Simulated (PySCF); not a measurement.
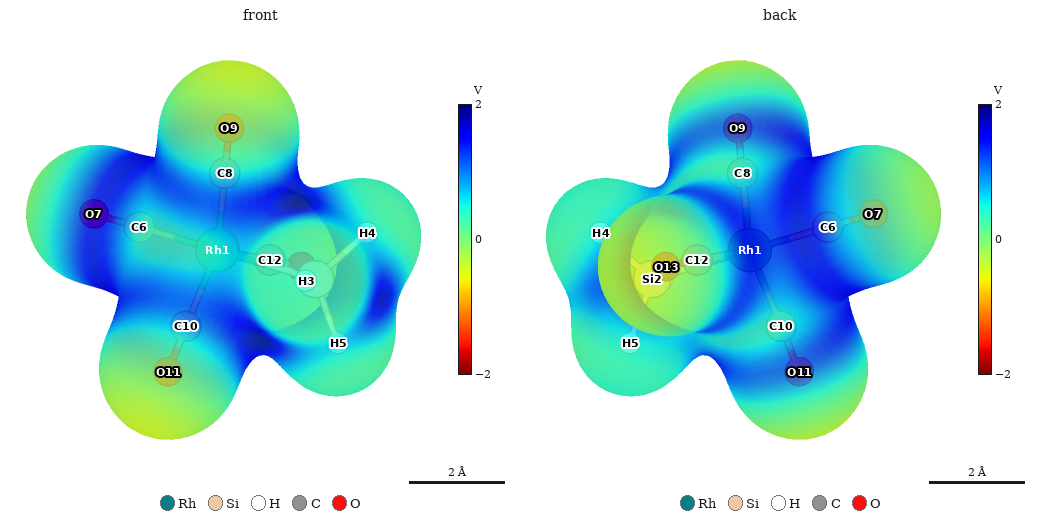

C$_{4}$H$_{3}$O$_{4}$RhSi (Rh(SiH3)(CO)4). The electrostatic potential painted on the density surface at 0.004 e/bohr³, seen from the front and from behind; red is negative and blue positive.

Geometry: PBE0-D3(BJ)/def2-SVP; core potentials replace the inner electrons of Rh.

The calculation used PySCF 2.14.0, B3LYP/def2-SVPD, SCF density, gas phase, scalar-relativistic core potentials on the heavy atoms.

Input

```
{"job": {"kind": "uv", "xc": "B3LYP", "basis": "def2-SVPD", "ip": true, "nstates": 10}, "charge": 0, "multiplicity": 1}
Rh     0.011003    -0.000967    -0.629002
Si     0.010183    -0.011437     1.816075
H      0.720592     1.185860     2.361660
H      0.691334    -1.230959     2.349477
H     -1.386444     0.003035     2.350655
C      0.009304     0.008363    -2.583141
O      0.005074     0.013659    -3.719209
C      1.934903    -0.014739    -0.405136
O      3.066053    -0.022227    -0.264378
C     -0.956962     1.656557    -0.385728
O     -1.536678     2.624955    -0.226247
C     -0.974597    -1.650149    -0.398419
O     -1.563135    -2.614060    -0.244387
```

Launched as:

```sh
OMP_NUM_THREADS=1 python probes_run.py task.json out
```

Describe the electrostatic potential map.

Answer. The most negative region (about −0.4 V) lies over O9, O11 and O13, the most positive (about +1.8 V) over Si2.

The TDDFT B3LYP/def2-SVPD run behind this (13 atoms in its input) took 6.3 min on one thread of Arm Neoverse V1, with a peak memory of 1.4 GiB. The host was shared, so the time is rough.
